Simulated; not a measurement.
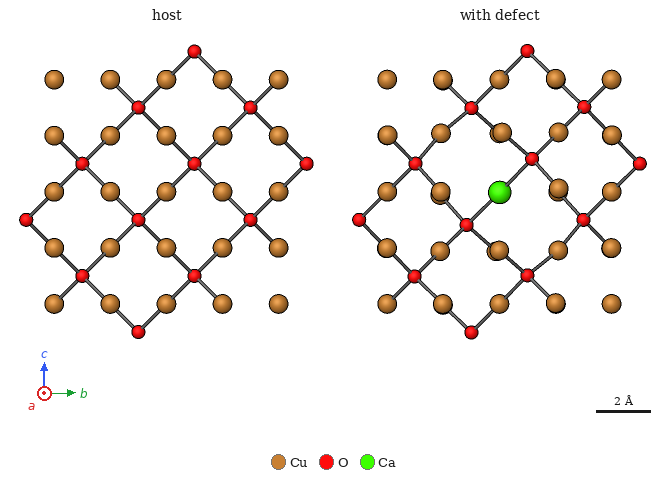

Left: perfect Cu$_{2}$O. Right: the same region with one point defect, after relaxing the atoms in a supercell of 48 sites. The picture is a ball-and-stick view of the atoms within 6.0 Å of one point, in a slice 5.0 Å thick across the line of sight, seen along the a axis.

Method: DFT, PBEsol, PAW, plane waves. Settings: plane-wave cutoff 420 eV; k-point mesh 1 × 1 × 1; mesh shifted by (0.25, 0.25, 0.25); collinear spin. Fermi-Dirac smearing of 0.01 eV. The axes drawn are those of the host's conventional cell.

### What kind of defect was made?

A copper atom is replaced by calcium.

The charge state of the cell is 0.

### What does the relaxation do around it?

In the host the Cu atom has 2 O at 1.83 Å; the Ca atom ends with 2 O at 2.14 Å. Of the host's atoms, an oxygen atom moves furthest from its site, by 0.32 Å. The cell's net moment is 0.87 μB.

Limits of the set-up: the periodic images lie only 8.4 Å apart, so the values are limited by the cell's size.

Run time: the PBEsol relaxation behind this (48 atoms in its input) took 4.2 s of wall time on one NVIDIA GB200 GPU, with 8 threads of Arm Neoverse V2. The machine was shared, and the program was a development build.
